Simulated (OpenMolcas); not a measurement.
## Excited-state calculation of BNH6 (part 1 of 3)

The run: excited-state calculation of BNH6. Method and program: MC-PDFT (ftLSDA)/ANO-L-VTZP (OpenMolcas 26.06).

The geometry comes from this level: PBE0-D4/def2-TZVP.

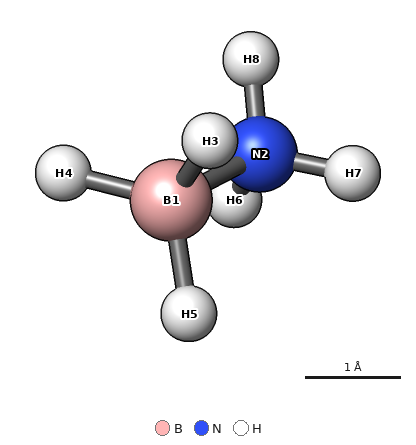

*The structure (ball-and-stick view, seen at a tilt; atoms are numbered from 1 in the order of the input).*

Bond lengths as drawn: B–H 1.21 Å, B–N 1.64 Å and H–N 1.01 Å.

### Summary

```csv
quantity,value
outcome,converged
total energy,−82.790061 hartree
basis functions,144
dipole moment,6.48 debye
hardware,"1 thread of Intel Xeon (Granite Rapids), 64 GiB of memory available, shared host"
wall time,11 s
peak memory,0.11 GiB
```

### Input
```
* BH6N MC-PDFT
>>> EXPORT MOLCAS_PRINT=2

&GATEWAY
 XBAS
 B.ANO-L-VTZP
 N.ANO-L-VTZP
 H.ANO-L-VTZP
 End of Basis
 ZMAT
 B1
 N2 1 1.638759
 H3 1 1.212228 2 105.26546
 H4 1 1.212215 3 113.3285 2 -114.50882
 H5 1 1.212161 4 113.33218 3 130.97902
 H6 2 1.01489 1 110.90891 5 59.9411
 H7 2 1.014951 6 107.99025 1 121.72399
 H8 2 1.014915 6 107.99934 7 116.54912
 End of ZMAT
 RICD

&SEWARD

&RASSCF
 FILEORB=$CurrDir/step2.RasOrb
 SPIN=1
 NACTEL=6 0 0
 INACTIVE=6
 RAS2=6
 CIROOT=3 3 1
 ORBLISTING=NoCore
 ORBAPPEAR=Compact

&MCPDFT
 KSDFT=FT:LSDA
```

Launched with:
```bash
export MOLCAS_MEM=1860
pymolcas step3.input > step3.log
```

### What the program printed
```
--- Start Module: gateway ---

                                              &GATEWAY

                       available to each process: 1.9 GB of memory, 1 thread

++    Symmetry information:
      ---------------------

                    Character Table for C1

                             E
                    a        1  x, y, xy, Rz, z, xz, Ry, yz, Rx, I
--

++    Basis set information:
      ----------------------

      Basis set label: B.ANO-L...4S3P2D1F.

      Electronic valence basis set:
      ------------------
      Associated Effective Charge   5.000000 au
      Associated Actual Charge      5.000000 au
      Nuclear Model: Point charge

      Shell  nPrim  nBasis  Cartesian Spherical Contaminant
         s      14       4        X
         p       9       3        X
         d       4       2                 X
         f       3       1                 X

      Basis set label: N.ANO-L...4S3P2D1F.

      Electronic valence basis set:
      ------------------
      Associated Effective Charge   7.000000 au
      Associated Actual Charge      7.000000 au
      Nuclear Model: Point charge

      Shell  nPrim  nBasis  Cartesian Spherical Contaminant
         s      14       4        X
         p       9       3        X
         d       4       2                 X
         f       3       1                 X

      Basis set label: H.ANO-L...3S2P1D.

      Electronic valence basis set:
      ------------------
      Associated Effective Charge   1.000000 au
      Associated Actual Charge      1.000000 au
      Nuclear Model: Point charge

      Shell  nPrim  nBasis  Cartesian Spherical Contaminant
         s       8       3        X
         p       4       2        X
         d       3       1                 X
--

++    Molecular structure info:
      -------------------------

                    ************************************************
                    **** Cartesian Coordinates / bohr, angstrom ****
                    ************************************************

     Center  Label                x              y              z                     x              y              z
        1      B1               0.000000       0.000000       0.000000              0.000000       0.000000       0.000000
        2      N2               0.000000       0.000000       3.096806              0.000000       0.000000       1.638759
        3      H3               2.209952       0.000000      -0.603143              1.169456       0.000000      -0.319169
        4      H4              -1.104884      -1.913955      -0.602964             -0.584679      -1.012821      -0.319075
        5      H5              -1.105050       1.913729      -0.602985             -0.584768       1.012702      -0.319086
        6      H6              -1.791570       0.001731       3.781259             -0.948058       0.000916       2.000956
        7      H7               0.897197       1.550789       3.781450              0.474776       0.820642       2.001057
        8      H8               0.894448      -1.552336       3.781349              0.473322      -0.821461       2.001004

                    ***************************************
                    *    InterNuclear Distances / bohr    *
                    ***************************************

               1 B1            2 N2            3 H3            4 H4            5 H5            6 H6
    1 B1       0.000000
    2 N2       3.096806        0.000000
    3 H3       2.290779        4.309699        0.000000
    4 H4       2.290754        4.309557        3.827709        0.000000
    5 H5       2.290652        4.309519        3.827741        3.827684        0.000000
    6 H6       4.184214        1.917864        5.935921        4.833508        4.832044        0.000000
    7 H7       4.184408        1.917979        4.832486        5.935979        4.833631        3.103071
    8 H8       4.184302        1.917911        4.833639        4.832214        5.935823        3.103195

               7 H7            8 H8
    7 H7       0.000000
    8 H8       3.103126        0.000000

                    *******************************************
                    *    InterNuclear Distances / angstrom    *
                    *******************************************

               1 B1            2 N2            3 H3            4 H4            5 H5            6 H6
    1 B1       0.000000
    2 N2       1.638759        0.000000
    3 H3       1.212228        2.280594        0.000000
    4 H4       1.212215        2.280519        2.025536        0.000000
    5 H5       1.212161        2.280499        2.025553        2.025523        0.000000
    6 H6       2.214191        1.014890        3.141154        2.557782        2.557008        0.000000
    7 H7       2.214293        1.014951        2.557241        3.141185        2.557847        1.642074
    8 H8       2.214237        1.014915        2.557852        2.557098        3.141102        1.642140

               7 H7            8 H8
    7 H7       0.000000
    8 H8       1.642103        0.000000

                    **************************************
                    *    Valence Bond Angles / degree    *
                    **************************************
                          Atom centers                 Phi
                      3 H3       1 B1       4 H4       113.33
                      3 H3       1 B1       5 H5       113.33
                      4 H4       1 B1       5 H5       113.33
                      6 H6       2 N2       7 H7       107.99
                      6 H6       2 N2       8 H8       108.00
                      7 H7       2 N2       8 H8       107.99
--

            Nuclear Potential Energy             40.75455645 au

--- Stop Module: gateway /rc=_RC_ALL_IS_WELL_ ---

--- Start Module: seward ---

                                              &SEWARD

                       available to each process: 1.9 GB of memory, 1 thread

               SEWARD will generate:
                  Multipole Moment integrals up to order  2
                  Kinetic Energy integrals
                  Nuclear Attraction integrals (point charge)
                  One-Electron Hamiltonian integrals
                  Velocity integrals
                  Orbital angular momentum around (  0.0000  -0.0000   1.7056 )
                  Velocity quadrupole around (  0.0000  -0.0000   1.7056 )
                  RI decomposed two-electron repulsion integrals stored Cholesky style
                   - acCD auxiliary basis
                   - CD Threshold:   1.00E-04

                   Integrals are discarded if absolute value <: 1.00E-14
                   Integral cutoff threshold is set to       <: 1.00E-16

            Nuclear Potential Energy             40.75455645 au

      Basis set specifications :
      Symmetry species         a
      Basis functions          144

--- Stop Module: seward /rc=_RC_ALL_IS_WELL_ ---
--- Module seward spent 3 seconds ---

--- Start Module: rasscf ---

                                              &RASSCF

                       available to each process: 1.9 GB of memory, 1 thread

      Header of the ONEINT file:
      --------------------------

      OrdInt status: non-squared

      Cartesian coordinates in angstrom:
      -----------------------------------------------------
      No.  Label        X            Y            Z
      -----------------------------------------------------
       1   B1         0.00000000   0.00000000   0.00000000
       2   N2         0.00000000   0.00000000   1.63875900
       3   H3         1.16945613   0.00000000  -0.31916937
       4   H4        -0.58467921  -1.01282123  -0.31907458
       5   H5        -0.58476753   1.01270196  -0.31908615
       6   H6        -0.94805802   0.00091578   2.00095626
       7   H7         0.47477611   0.82064205   2.00105694
       8   H8         0.47332166  -0.82146074   2.00100382
      -----------------------------------------------------
      Nuclear repulsion energy =   40.75455645

++    Wave function specifications:
      -----------------------------

      Number of closed shell electrons          12
      Number of electrons in active shells       6
      Max number of holes in RAS1 space          0
      Max nr of electrons in RAS3 space          0
      Number of inactive orbitals                6
      Number of active orbitals                  6
      Number of secondary orbitals             132
      Spin quantum number                      0.0
      State symmetry                             1
--

++    Orbital specifications:
      -----------------------

      Symmetry species                           1
                                                 a
      Frozen orbitals                            0
      Inactive orbitals                          6
      Active orbitals                            6
      RAS1 orbitals                              0
      RAS2 orbitals                              6
      RAS3 orbitals                              0
      Secondary orbitals                       132
      Deleted orbitals                           0
      Number of basis functions                144
--

++    CI expansion specifications:
      ----------------------------

      Number of CSFs                           175
      Number of spin combinations              210
      Number of determinants                   400
      Number of root(s) required                 3
      Root chosen for geometry opt.              3
      CI roots used                              1     2     3
      weights                                0.333 0.333 0.333
      highest root included in the CI            3
      max. size of the explicit Hamiltonian    175
--

++    Optimization specifications:
      ----------------------------

      RASSCF algorithm: LK RI/DF
      Maximum number of macro iterations       200
      Maximum number of SX iterations          100
      Threshold for RASSCF energy            1.000E-08
      Threshold for max MO rotation          1.000E-01
      Threshold for max BLB element          1.000E-04
      Level shift parameter                  5.000E-01
      Make Quasi-Newton update
--

      The MO-coefficients are taken from the file:
      step2.RasOrb
      Title: RASSCF average (pseudo-natural) orbitals

      Total molecular charge    0.00

      ************************************************************************************************************************
      *                                            Wave function control section                                             *
      ************************************************************************************************************************

                                         RASSCF iterations: Energy and convergence statistics
                                         ----------------------------------------------------

          iter iter root      energy       change     param      element    value   shift minimum  type update hh:mm:ss
 Nr of preliminary CI iterations:   1
        1   1    4    0   -82.50907852    0.00E+00   4.24E-05   10  13 1 -7.57E-06   0.31   0.00    SX    NO    0:00:00
        2   1    3    0   -82.50907853   -1.46E-09   2.15E-05   10  13 1 -7.16E-06   0.31   0.00    SX    NO    0:00:00
        3   1    3    0   -82.50907853   -7.40E-10   2.01E-05   10  13 1 -6.71E-06   0.31   0.00    SX    NO    0:00:00
        4   1    3    0   -82.50907853   -5.47E-10  -1.88E-05   10  13 1 -6.28E-06   0.31   0.00    SX    NO    0:00:00
      Convergence after  4 iterations
        5   1    3    0   -82.50907853   -4.46E-10  -1.88E-05   10  13 1 -5.86E-06   0.31   0.00    SX    NO    0:00:00

      ************************************************************************************************************************
                                                      Wave function printout:
                       occupation of active orbitals, and spin coupling of open shells (u,d: Spin up or down)
      ************************************************************************************************************************

      Note: transformation to natural orbitals
      has been made, which may change the order of the CSFs.

      printout of CI-coefficients larger than  0.05 for root  1
      energy=     -82.666423
      conf/sym  111111     Coeff  Weight
             1  222000  -0.99110 0.98228
            16  220002   0.05719 0.00327
            21  2ud0ud   0.05338 0.00285
            27  u2d0ud   0.05756 0.00331

      printout of CI-coefficients larger than  0.05 for root  2
      energy=     -82.430839
      conf/sym  111111     Coeff  Weight
             2  22ud00  -0.98358 0.96744
            14  220u0d   0.05653 0.00320
            18  2udud0   0.07462 0.00557
            24  u2dud0   0.06799 0.00462
            38  ud2u0d   0.06046 0.00365
            50  u2udd0  -0.05723 0.00328

      printout of CI-coefficients larger than  0.05 for root  3
      energy=     -82.429973
      conf/sym  111111     Coeff  Weight
             5  2u2d00   0.98532 0.97085
            12  220ud0  -0.06587 0.00434
            26  u2du0d  -0.06330 0.00401
            48  2uud0d  -0.06059 0.00367
            62  2u0d02   0.05692 0.00324
            99  uuddud  -0.05229 0.00273

      Natural orbitals and occupation numbers for root  1
      sym 1:   1.985664   1.999003   1.982870   0.000247   0.016846   0.015369

      Natural orbitals and occupation numbers for root  2
      sym 1:   1.963970   1.995901   1.004064   0.999977   0.025099   0.010988

      Natural orbitals and occupation numbers for root  3
      sym 1:   1.985174   1.009936   1.968034   0.997653   0.018867   0.020335

      ************************************************************************************************************************
      *                                                    Final results                                                     *
      ************************************************************************************************************************

++    Final optimization conditions:
      ------------------------------

      Average CI energy                             -82.50907853
      RASSCF energy for state  3                    -82.42997311
      Super-CI energy                                -0.00000000
      RASSCF energy change                           -0.00000000
      Max change in MO coefficients               2.695E-05
      Max non-diagonal density matrix element    -1.881E-05
      Maximum BLB matrix element                 -5.861E-06
      (orbital pair  10,  13 in symmetry   1)
      Norm of electronic gradient            1.232E-01
--

      Final state energy(ies):
      ------------------------

::    RASSCF root number  1 Total energy:    -82.66642333
::    RASSCF root number  2 Total energy:    -82.43083914
::    RASSCF root number  3 Total energy:    -82.42997311

++    Molecular orbitals:
      -------------------

      Pseudonatural active orbitals and approximate occupation numbers

      MOLECULAR ORBITALS FOR SYMMETRY SPECIES 1: a

      INDEX  ENERGY  OCCUPATION COEFFICIENTS ...
          1  -15.6595    2.0000
                31 N2     1s     ( 0.9998)
          2   -7.6311    2.0000
                 1 B1     1s     ( 1.0001)
          3   -1.2707    2.0000
                 2 B1     2s     ( 0.1127)  11 B1     2pz    ( 0.1065)  32 N2     2s     ( 0.8608)
          4   -0.7447    2.0000
                35 N2     2px    ( 0.3451)  38 N2     2py    (-0.5561) 103 H6     1s     (-0.1748) 117 H7     1s     (-0.1547)
               131 H8     1s     ( 0.3638)
          5   -0.7442    2.0000
                35 N2     2px    ( 0.5598)  38 N2     2py    ( 0.3471) 103 H6     1s     (-0.3030) 117 H7     1s     ( 0.3138)
```
